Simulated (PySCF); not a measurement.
# C5H9N (SMILES [C-]#[N+]C(C)(C)C): levels of theory compared

Aim: a comparison of 6 runs (HF/3-21G, B3LYP/6-31G*, BP86/cc-pVDZ, PBE/pcseg-1, PBE0/def2-SVP, BP86/aug-cc-pVDZ) of C5H9N. 

The results are computed with PySCF 2.14.0.

**1. The structure to begin with**

The species is C5H9N (15 atoms), meant as a singlet with charge 0. SMILES: `[C-]#[N+]C(C)(C)C`. Geometry: relaxed at GFN2-xTB.

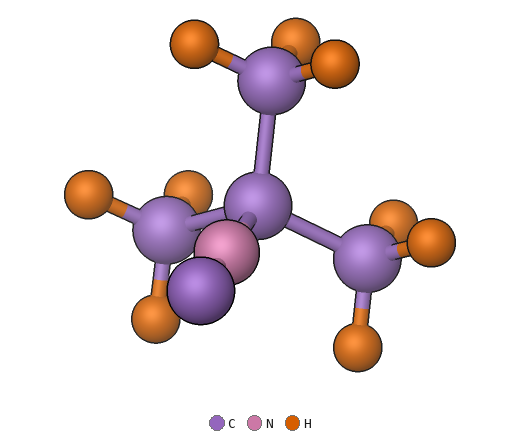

Viewed from a chosen angle; carbon purple, nitrogen pink, hydrogen orange.

**2. Energy and forces at HF/3-21G (run 1)**

geometry.xyz

```xyz
15

C      2.152810    -0.392780     1.682650
N      1.244660    -0.227070     0.975980
C      0.145560    -0.026780     0.114180
C     -0.966900    -0.995390     0.526610
C      0.604410    -0.306530    -1.319980
C     -0.317390     1.425940     0.261850
H     -0.622930    -2.024410     0.445250
H     -1.831290    -0.862740    -0.119200
H     -1.266320    -0.812890     1.556410
H      0.958750    -1.331120    -1.412010
H     -0.223090    -0.158520    -2.009140
H      1.415230     0.364290    -1.596310
H     -0.616420     1.626270     1.288650
H     -1.164650     1.612930    -0.393070
H      0.487580     2.108800    -0.001870
```

calc.py

```python
from pyscf import gto

system = gto.M(
    atom='geometry.xyz',
    spin=0,
    basis='3-21g',
    verbose=4,
    charge=0,
    max_memory=1860,
)

mf = system.RHF()
mf.conv_tol = 1e-10
mf.kernel()
if not mf.converged:
    mf = mf.newton().run(mf.mo_coeff, mf.mo_occ)

e_final = mf.e_tot
print('E = %.10f Eh' % e_final)
grad = mf.nuc_grad_method().kernel()
mf.analyze()
```

Started as:

```sh
$ OMP_NUM_THREADS=1 python calc.py
```

Log:

```text
PySCF version 2.14.0

[... 92 lines left out ...]
MO #2   energy= -11.251486150623   occ= 2
[... 13 lines left out ...]
MO #16  energy= -0.571103618769033 occ= 2
[... 13 lines left out ...]
MO #30  energy= 0.337870292234489  occ= 0
[... 13 lines left out ...]
MO #44  energy= 0.952709913375526  occ= 0
[... 13 lines left out ...]
MO #58  energy= 1.37326327510502   occ= 0
[... 13 lines left out ...]
MO #72  energy= 2.96870514571186   occ= 0
[... 90 lines left out ...]
Dipole moment(X, Y, Z, Debye): -2.71128,  0.49417, -2.12372
```

Run time: 6.3 s. Hardware: 1 thread of Intel Xeon at 2.50GHz (Skylake/Cascade Lake), shared host; peak memory 0.15 GiB.

**3. Energy and forces at B3LYP/6-31G(d) (Cartesian functions) (run 2)**

job.py

```python
from pyscf import gto, dft

system = gto.M(
    atom='''
C    2.152810  -0.392780   1.682650
N    1.244660  -0.227070   0.975980
C    0.145560  -0.026780   0.114180
C   -0.966900  -0.995390   0.526610
C    0.604410  -0.306530  -1.319980
C   -0.317390   1.425940   0.261850
H   -0.622930  -2.024410   0.445250
H   -1.831290  -0.862740  -0.119200
H   -1.266320  -0.812890   1.556410
H    0.958750  -1.331120  -1.412010
H   -0.223090  -0.158520  -2.009140
H    1.415230   0.364290  -1.596310
H   -0.616420   1.626270   1.288650
H   -1.164650   1.612930  -0.393070
H    0.487580   2.108800  -0.001870
''',
    basis='6-31g*',
    verbose=4,
    max_memory=1860,
    cart=True,
    spin=0,
)

mf = dft.RKS(system, xc='b3lyp')
mf.conv_tol = 1e-10
mf.grids.level = 5
mf.kernel()
if not mf.converged:
    mf = mf.newton().run(mf.mo_coeff, mf.mo_occ)

etot = mf.e_tot
print('E(%s) = %.9f' % ('B3LYP', etot))
grad = mf.nuc_grad_method().kernel()
mf.analyze()
```

Started as:

```sh
$ OMP_NUM_THREADS=1 python job.py
```

Log:

```text
PySCF version 2.14.0

[... 114 lines left out ...]
MO #8   energy= -0.828529857270062 occ= 2
[... 19 lines left out ...]
MO #28  energy= 0.138364656876978  occ= 0
[... 19 lines left out ...]
MO #48  energy= 0.628929705245854  occ= 0
[... 19 lines left out ...]
MO #68  energy= 1.31875533545027   occ= 0
[... 19 lines left out ...]
MO #88  energy= 2.09433270542568   occ= 0
[... 19 lines left out ...]
MO #108 energy= 4.78836854092147   occ= 0
[... 126 lines left out ...]
Dipole moment(X, Y, Z, Debye): -2.91921,  0.53226, -2.28380
```

It took 2.2 min on 1 thread of Intel Xeon at 2.50GHz (Skylake/Cascade Lake), shared host; peak memory 1.1 GiB.

Runs 3 to 5 aren't shown in full; the table further down has their settings and results.

**4. Energy and forces at BP86/aug-cc-pVDZ (run 6)**

mol.xyz

```xyz
15
C5H9N
C      2.152810    -0.392780     1.682650
N      1.244660    -0.227070     0.975980
C      0.145560    -0.026780     0.114180
C     -0.966900    -0.995390     0.526610
C      0.604410    -0.306530    -1.319980
C     -0.317390     1.425940     0.261850
H     -0.622930    -2.024410     0.445250
H     -1.831290    -0.862740    -0.119200
H     -1.266320    -0.812890     1.556410
H      0.958750    -1.331120    -1.412010
H     -0.223090    -0.158520    -2.009140
H      1.415230     0.364290    -1.596310
H     -0.616420     1.626270     1.288650
H     -1.164650     1.612930    -0.393070
H      0.487580     2.108800    -0.001870
```

job.py

```python
# [C-]#[N+]C(C)(C)C
import pyscf.grad
from pyscf import gto, dft

system = gto.M(
    atom='mol.xyz',
    basis='aug-cc-pvdz',
    max_memory=1860,
    verbose=3,
    spin=0,
)

ks = dft.RKS(system, xc='bp86')
ks.grids.level = 5
ks.conv_tol = 1e-10
ks.kernel()
if not ks.converged:
    ks = ks.newton().run(ks.mo_coeff, ks.mo_occ)

e_tot = ks.e_tot
print('E = %.10f Eh' % e_tot)
grad = ks.Gradients().kernel()
ks.analyze()
```

Started as:

```sh
$ OMP_NUM_THREADS=1 python job.py
```

Log:

```text
converged SCF energy = -250.676691409052
[... 43 lines left out ...]
MO #34  energy= 0.0407895523617777 occ= 0
[... 36 lines left out ...]
MO #71  energy= 0.312860527659476  occ= 0
[... 36 lines left out ...]
MO #108 energy= 0.621551317455661  occ= 0
[... 36 lines left out ...]
MO #145 energy= 1.21547170951697   occ= 0
[... 36 lines left out ...]
MO #182 energy= 1.95985831512716   occ= 0
[... 36 lines left out ...]
MO #219 energy= 3.5463810659092    occ= 0
[... 16 lines left out ...]
Dipole moment(X, Y, Z, Debye): -3.23902,  0.59066, -2.53373
```

Run time: 14 min. Hardware: 1 thread of Intel Xeon at 2.50GHz (Skylake/Cascade Lake), shared host; peak memory 1.8 GiB.

**5. Overview of the runs**

```
run                               level  Cartesian functions  integration grid  energy (Eh)  dipole moment (D)  HOMO energy (eV)  LUMO energy (eV)  wall time
  1                            HF/3-21G                   no                 –  -247.627200               3.48            -12.08              6.04      6.3 s
  2  B3LYP/6-31G* (Cartesian functions)                  yes                 5  -250.664565               3.74             -7.79              1.30    2.2 min
  3                        BP86/cc-pVDZ                   no                 5  -250.657261               3.98             -6.66              0.09    2.7 min
  4                         PBE/pcseg-1                   no                 5  -250.275055               3.99             -6.70              0.00    2.9 min
  5                       PBE0/def2-SVP                   no                 5  -250.174184               4.00             -8.27              1.20    2.6 min
  6                    BP86/aug-cc-pVDZ                   no                 5  -250.676691               4.15             -7.01             -0.65     14 min
```

**6. What came out**

| quantity | value |
| --- | --- |
| run 6: total energy | -250.67669 Eh |
| run 6: dipole moment | 4.15 D |
| run 6: HOMO energy | -7.01 eV |
| run 6: LUMO energy | -0.65 eV |
| run 6: HOMO–LUMO gap | 6.36 eV |
| run 6: largest force on an atom | 2.789 eV/Å |

**Reading.** The dipole moment (its size) runs from 3.48 D (HF/3-21G) to 4.15 D (BP86/aug-cc-pVDZ). The two ends differ in method and basis. The HOMO–LUMO gap runs from 6.36 eV (BP86/aug-cc-pVDZ) to 18.13 eV (HF/3-21G). Totals of different functionals can't be ranked against each other. All runs together took 25 min, the longest 14 min.
